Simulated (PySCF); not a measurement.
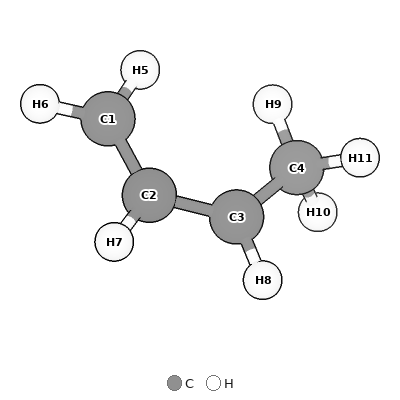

Geometry used (C₄H₇⁺, SMILES C=C[CH+]C).

GIAO shifts, ωB97X-D/pcSseg-2 with PySCF 2.14.0, at a PBE0-D3(BJ)/def2-SVP geometry (no frequency check), against TMS for ¹³C computed at the same level. Gas phase, fully decoupled, line heights follow the number of nuclei, widths are arbitrary (no quadrupolar broadening); values of one conformer, averaged over methyl-type rotors and exact or near symmetry; other conformers aren't averaged in.

**How many ¹³C lines appear, and where?**

4 signals.


```csv
δ (ppm),nuclei,atoms
267.1,1,C3
214.9,1,C1
150.9,1,C2
36.1,1,C4
```

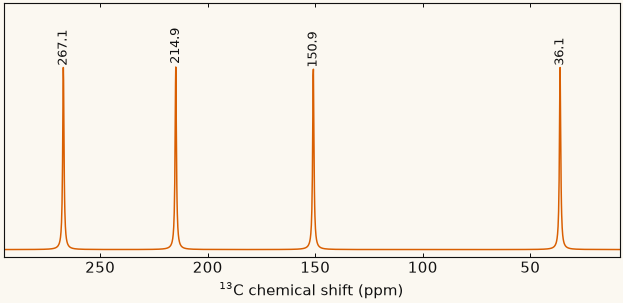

Time and hardware: the wB97X-D/pcSseg-2 NMR shielding run behind this took 23 s of wall time on one thread of Arm Neoverse V1. Shared host.
